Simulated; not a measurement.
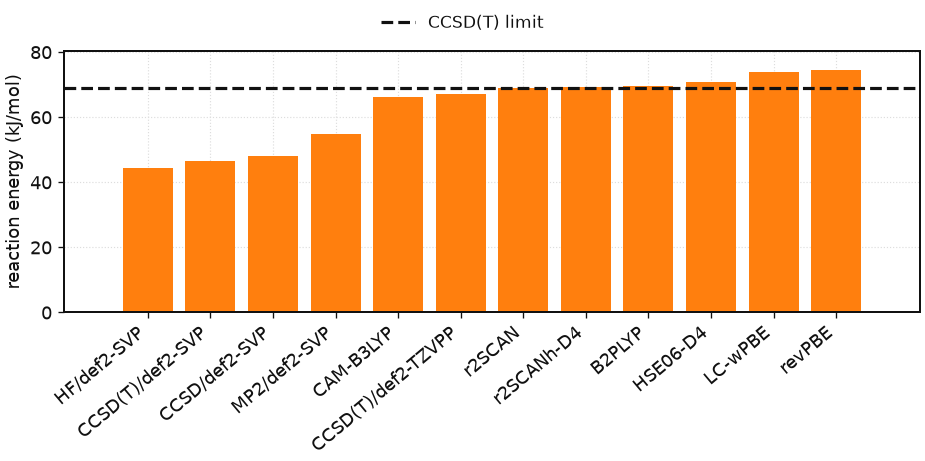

Electronic reaction energy of C₂H₇Al (C[CH2][AlH2]) + InHOF₂ ([OH][In]([F])[F]) → C₂H₅F₂InO (CC[O][In]([F])[F]) + AlH₃ ([AlH3]) (SMILES in brackets) at several levels (functionals in def2-TZVPP unless a basis is named), isolated molecules at PBE0-D4 triple-zeta geometries, minima by their frequencies, no zero-point or thermal terms. The line is frozen-core CCSD(T) at the basis limit (MP2 extrapolated from triple and quadruple zeta, plus CCSD(T) less MP2 in a smaller set). B2PLYP holds a correlation term that converges slowly with the basis, so part of the distance to the limit is basis error. No dispersion term is added to CAM-B3LYP, r2SCAN, B2PLYP, LC-wPBE and revPBE. The distance of HF/def2-SVP, CCSD(T)/def2-SVP, CCSD/def2-SVP, MP2/def2-SVP and CCSD(T)/def2-TZVPP to the limit includes basis error. Core potentials past Kr.

Question: Which level comes closest to the line (CCSD(T) limit), and which misses most?

Answer: Closest r2SCAN (69.0 kJ/mol), against 68.9 kJ/mol; farthest HF/def2-SVP (44.4 kJ/mol).

Question: Give the values.

Answer:
```
             level  kJ/mol  less CCSD(T) limit
       HF/def2-SVP    44.4               −24.4
  CCSD(T)/def2-SVP    46.4               −22.4
     CCSD/def2-SVP    48.1               −20.8
      MP2/def2-SVP    54.8               −14.0
         CAM-B3LYP    66.1                −2.7
CCSD(T)/def2-TZVPP    67.1                −1.7
            r2SCAN    69.0                 0.1
        r2SCANh-D4    69.4                 0.5
            B2PLYP    69.4                 0.6
          HSE06-D4    70.9                 2.1
           LC-wPBE    73.8                 5.0
            revPBE    74.4                 5.5
     CCSD(T) limit    68.9                 0.0
```

Note: outer-core shells are correlated without core-valence functions, which makes the correlated values less sure; spin-orbit coupling is left out, and with In it can shift these values; one conformer of each flexible molecule.
